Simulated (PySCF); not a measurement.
**C4H2Pb (charge +2): density, localisation and related maps**

Input file:

```
mol = gto.M(atom='''
Pb     0.00000     0.00000     0.00000
C      0.00000    -0.00000     1.99753
C     -0.00000    -0.00000     3.23383
H      0.00000     0.00000     4.33432
C     -0.00000     0.00000    -1.99753
C      0.00000     0.00000    -3.23383
H     -0.00000    -0.00000    -4.33432''',
    basis={'Pb': 'def2-SVP', 'C': 'def2-SVP', 'H': 'def2-SVP'},
    ecp={'Pb': 'def2-SVP'},
    charge=2, spin=0)
mf = dft.RKS(mol, xc='B88,P86')
mf.grids.atom_grid = (75, 302)  # f atoms: at least (60, 302), unpruned
mf = mf.density_fit()  # Pb def2-universal-JKFIT, C def2-universal-JKFIT, H def2-universal-JKFIT
mf.conv_tol = 1e-09; mf.max_cycle = 55
mf.kernel(dm0)
```

Command:

```sh
OMP_NUM_THREADS=2 python run.py
```

Core potentials replace the inner electrons of Pb.

The calculation used PySCF, RKS BP86, Pb def2-SVP with ECP60, C def2-SVP, H def2-SVP; non-relativistic Hamiltonian with scalar-relativistic core potentials where named; density fitting.

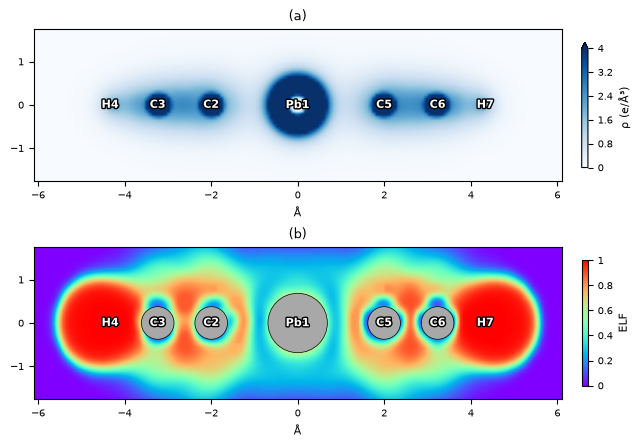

Figure 1. (a) electron density; (b) electron localisation function on a plane that holds the molecular axis. Grey discs cover the atomic cores in the ELF map.

Interpret the plot.

- The section cuts through Pb, C and H sites.
- C–C (1.24 Å): the density is about 2.6 e/Å³ at the midpoint; the ELF peaks at about 0.80 between the atoms; a multiple bond.
- C–Pb (2.00 Å): ρ is about 1 e/Å³ halfway, with its minimum of 0.91 e/Å³ about 0.9 Å from C; the ELF peaks at about 0.80 in the valence shell of C, 0.7 Å from its nucleus, and drops to about 0.25 between the two atoms.
- C–H (1.10 Å): the density is about 2 e/Å³ at the midpoint; the ELF climbs to about 1 towards the hydrogen, as it does in any bond to H: an ordinary covalent bond to hydrogen.

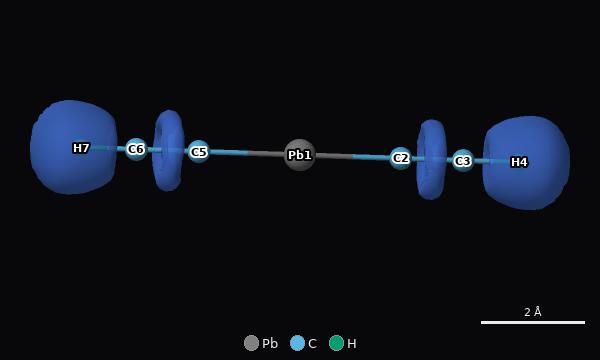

Figure 2. Isosurface of the ELF at 0.85 (blue), seen from one side. Core shells and regions of very low density are left out.

What do the ELF domains correspond to?

The ELF exceeds this value in two regions between bonded C–C atoms (shared pairs) and two regions around hydrogen nuclei.

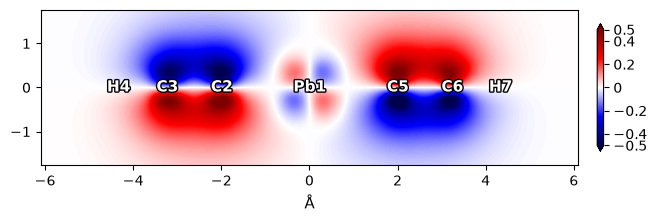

Figure 3. The HOMO on a plane that holds the molecular axis (values in Å⁻³ᐟ²; the overall sign is arbitrary).

Describe this orbital and give its energy.

It lies mainly on C2 (about 25 %), C5 (about 25 %), C6 (about 20 %) and C3 (about 20 %); it is gerade (even under inversion). It is one of a degenerate set, so its orientation is arbitrary. Its energy is −18.04 eV.

Timing: the PySCF run behind this (7 atoms in its input) needed 8.3 s of wall time on 2 threads of Arm Neoverse V1. The host was shared with other jobs, which can slow a run.
